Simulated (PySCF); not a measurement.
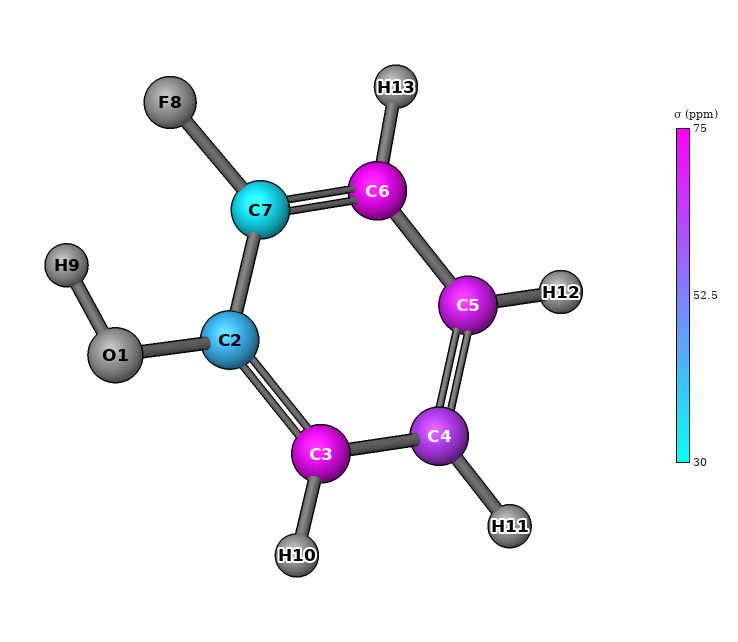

Atoms are coloured by their isotropic NMR shieldings (C only, the others grey). Computed geometry: PBE0-D3(BJ)/def2-SVP optimisation. No frequency run is at hand to confirm it as a minimum. Level of theory: GIAO KT2/pcSseg-1 NMR shielding, non-relativistic, gas phase (PySCF 2.14.0).

List the isotropic NMR shieldings of the C atoms.

```
atom  σ (ppm)
  C2     41.3
  C3     72.8
  C4     63.8
  C5     69.4
  C6     73.7
  C7     33.7
```

Time and hardware: the KT2/pcSseg-1 NMR shielding run behind this (13 atoms in its input) took 26 s on one thread (processor not recorded).
